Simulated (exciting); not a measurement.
# GaN: the N K edge from the Bethe–Salpeter equation

Aim: the N K absorption edge of GaN with the electron–hole interaction treated explicitly, and what each term of the kernel does.

Calculated with exciting sodium; X-ray absorption, core-level Bethe-Salpeter equation, exchange and statically screened direct term, Tamm-Dancoff, all-electron LAPW+lo LDA.

### 1. Starting point

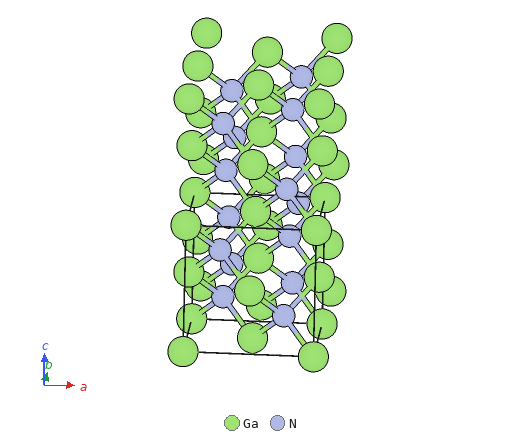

The starting structure, seen slightly off an axis (gallium green, nitrogen light blue). 1×2×2 cells are drawn. This picture shows the conventional cell, with its axes. Bonds to atoms that aren't drawn are left out. Some periodic images of atoms are drawn too.

Structure file:

```cif
data_structure
_symmetry_space_group_name_H-M 'F-43m'
_symmetry_Int_Tables_number 216
_cell_length_a 4.5070
_cell_length_b 4.5070
_cell_length_c 4.5070
_cell_angle_alpha 90.000
_cell_angle_beta 90.000
_cell_angle_gamma 90.000
_cell_volume 91.55
loop_
_atom_site_label
_atom_site_type_symbol
_atom_site_symmetry_multiplicity
_atom_site_Wyckoff_symbol
_atom_site_fract_x
_atom_site_fract_y
_atom_site_fract_z
_atom_site_occupancy
Ga1 Ga 4 a 0.00000 0.00000 0.00000 1
N1 N 4 d 0.25000 0.25000 0.75000 1
```

Differences between curves are given as r.m.s. difference over r.m.s. height.

### 2. Ground state

The species files are the program's own, with muffin-tin radii set in the input.

File input.xml:

```
<input>
  <title>GaN</title>
  <structure speciespath="." autormt="false" epslat="1.0e-5">
    <crystal>
      <basevect>0.0000000000 4.2584989691 4.2584989691</basevect>
      <basevect>4.2584989691 0.0000000000 4.2584989691</basevect>
      <basevect>4.2584989691 4.2584989691 0.0000000000</basevect>
    </crystal>
    <species speciesfile="Ga.xml" rmt="2.074">
      <atom coord="0.0000000000 0.0000000000 0.0000000000"/>
    </species>
    <species speciesfile="N.xml" rmt="1.504">
      <atom coord="0.2500000000 0.2500000000 0.2500000000"/>
    </species>
  </structure>
  <groundstate do="fromscratch" xctype="LDA_PW" ngridk="6 6 6" rgkmax="7" gmaxvr="14" nempty="8" swidth="0.001" maxscl="100" epsengy="1e-5"/>
</input>
```

Command:

```sh
$ OMP_NUM_THREADS=1 mpirun -n 2 exciting
```

Log:

```text
EXCITING SODIUM started
********************************************************************************
* Ground-state run starting from atomic densities                              *
********************************************************************************
+ Starting initialization                                                      +
 Lattice vectors (cartesian) :
      0.0000000000      4.2584989691      4.2584989691
      4.2584989691      0.0000000000      4.2584989691
      4.2584989691      4.2584989691      0.0000000000
 Reciprocal lattice vectors (cartesian) :
     -0.7377230044      0.7377230044      0.7377230044
      0.7377230044     -0.7377230044      0.7377230044
      0.7377230044      0.7377230044     -0.7377230044
 Unit cell volume                           :     154.4541689321
 Brillouin zone volume                      :       1.6059793993
 Species :    1 (Ga)
     parameters loaded from                 :    Ga.xml
     name                                   :    gallium
     nuclear charge                         :     -31.00000000
     electronic charge                      :      31.00000000
     atomic mass                            :  127097.25380000
     muffin-tin radius                      :       2.07400000
     # of radial points in muffin-tin       :     350
     atomic positions (lattice) :
       1 :   0.00000000  0.00000000  0.00000000
 Species :    2 (N)
     parameters loaded from                 :    N.xml
     name                                   :    nitrogen
     nuclear charge                         :      -7.00000000
     electronic charge                      :       7.00000000
     atomic mass                            :   25532.72506000
     muffin-tin radius                      :       1.50400000
     # of radial points in muffin-tin       :     250
     atomic positions (lattice) :
       1 :   0.25000000  0.25000000  0.25000000
 Total number of atoms per unit cell        :       2
 Spin treatment                             :    spin-unpolarised
 Number of Bravais lattice symmetries       :      48
 Number of crystal symmetries               :      24
 k-point grid                               :       6    6    6
 Total number of k-points                   :      22
 k-point set is reduced with crystal symmetries
 R^MT_min * |G+k|_max (rgkmax)              :       7.00000000
 Species with R^MT_min                      :       2 (N)
 Maximum |G+k| for APW functions            :       4.65425532
 Maximum |G| for potential and density      :      14.00000000
 G-vector grid sizes                        :      27    27    27
 Total number of G-vectors                  :    7239
 Maximum angular momentum used for
     APW functions                          :       8
     computing H and O matrix elements      :       8
     potential and density                  :       8
     inner part of muffin-tin               :       2
 Total nuclear charge                       :     -38.00000000
 Total electronic charge                    :      38.00000000
 Total core charge                          :      20.00000000
 Total valence charge                       :      18.00000000
 Number of empty states                     :       8
 Total number of valence states             :      18
 Maximum Hamiltonian size                   :     292
 Maximum number of plane-waves              :     274
 Total number of local-orbitals             :      18
 Exchange-correlation type                  :       3
     Perdew-Wang, Phys. Rev. B 45, 13244 (1992)
 Smearing scheme                            :    Gaussian
 Smearing width                             :       0.00100000
 Using multisecant Broyden potential mixing
+ Ending initialization                                                        +
********************************************************************************
* Groundstate module started                                                   *
********************************************************************************
 Output level for this task is set to normal
+ Self-consistent loop started                                                 +
 Density and potential initialised from atomic data
+ SCF iteration number :    1                                                  +
 Total energy                               :     -1993.52462726
 _______________________________________________________________
 Fermi energy                               :         0.18830767
 Kinetic energy                             :      2034.99222935
 Coulomb energy                             :     -3948.96631411
 Exchange energy                            :       -76.28424181
 Correlation energy                         :        -3.26630069
 DOS at Fermi energy (states/Ha/cell)       :         0.00000000
 Electron charges :
     core                                   :        20.00000000
     core leakage                           :         0.00448626
     valence                                :        18.00000000
     interstitial                           :         2.92268453
     charge in muffin-tin spheres :
                  atom     1    Ga          :        28.82479839
                  atom     2     N          :         6.25251708
     total charge in muffin-tins            :        35.07731547
     total charge                           :        38.00000000
 Estimated fundamental gap                  :         0.12418764
        valence-band maximum at    1      0.0000  0.0000  0.0000
     conduction-band minimum at    1      0.0000  0.0000  0.0000
[... further iterations ...]
| Convergence targets achieved. Performing final SCF iteration                 +
 Total energy                               :     -1995.76916597
 _______________________________________________________________
 Fermi energy                               :         0.24862480
 Kinetic energy                             :      2033.03974370
 Coulomb energy                             :     -3949.40817370
 Exchange energy                            :       -76.14331956
 Correlation energy                         :        -3.25741642
 DOS at Fermi energy (states/Ha/cell)       :         0.00000000
 Electron charges :
     core                                   :        20.00000000
     core leakage                           :         0.00432584
     valence                                :        18.00000000
     interstitial                           :         3.24242543
     charge in muffin-tin spheres :
                  atom     1    Ga          :        29.11428422
                  atom     2     N          :         5.64329035
     total charge in muffin-tins            :        34.75757457
     total charge                           :        38.00000000
 Estimated fundamental gap                  :         0.06372144
        valence-band maximum at    1      0.0000  0.0000  0.0000
     conduction-band minimum at    1      0.0000  0.0000  0.0000
+ Self-consistent loop stopped                                                 +
 STATE.OUT is written
********************************************************************************
* Groundstate module stopped                                                   *
********************************************************************************
 Total time spent (seconds)                 :        13.00
| EXCITING SODIUM stopped                                                      =
```

It took 15 s on 2 MPI ranks of Arm Neoverse V2, shared host.

The mesh shows a gap of 1.73 eV. Core levels (Dirac, from the valence top):

```
atom  level  energy (eV)
  Ga  2s1/2      -1253.2
  Ga  2p1/2      -1110.0
  Ga  2p3/2      -1082.4
  Ga  3s1/2       -141.2
  Ga  3p1/2        -94.9
  Ga  3p3/2        -91.3
   N  1s1/2       -371.9
```

### 3. A richer basis for the empty states

Each species file gets more local orbitals, built from u and its energy derivative at 0.15 Ha and u at 0.9 Ha.

input.xml is that of step 2.

File SPECIES.xml, added lines:

```
<lo l="L">  <!-- L = 0, 1, 2 -->
  <wf matchingOrder="0" trialEnergy="0.1500" searchE="false"/>
  <wf matchingOrder="1" trialEnergy="0.1500" searchE="false"/>
  <wf matchingOrder="0" trialEnergy="0.9000" searchE="false"/>
</lo>
```

Command:

```sh
$ OMP_NUM_THREADS=1 mpirun -n 2 exciting
```

Log:

```text
EXCITING SODIUM started
********************************************************************************
* Ground-state run starting from atomic densities                              *
********************************************************************************
+ Starting initialization                                                      +
[... lattice and species ...]
 Spin treatment                             :    spin-unpolarised
 Number of Bravais lattice symmetries       :      48
[...]
valence-band maximum at    1      0.0000  0.0000  0.0000
     conduction-band minimum at    1      0.0000  0.0000  0.0000
+ Self-consistent loop stopped                                                 +
 STATE.OUT is written
********************************************************************************
* Groundstate module stopped                                                   *
********************************************************************************
 Total time spent (seconds)                 :        13.90
| EXCITING SODIUM stopped                                                      =
[key lines of the parts left out:]
Total energy                               :     -1995.76946488
Fermi energy                               :         0.24893614
```

It took 15 s on 2 MPI ranks.

Against the first ground state the total energy moves by -4 meV an atom and the gap by 0.00 eV.

(Part 1 of 3 ends here.)

[Banner, clock and machine lines of the logs are left out without a mark of their own.]

[Logs are printed without paths, hosts, clocks, repeated set-up lines and the standing remarks that a program may print on its own settings, such as how far it seeks lower states.]

[Hosts, paths, dates, database ids (printed as entryN), source tags and the programs' standing remarks are cut or masked in the printed files.]
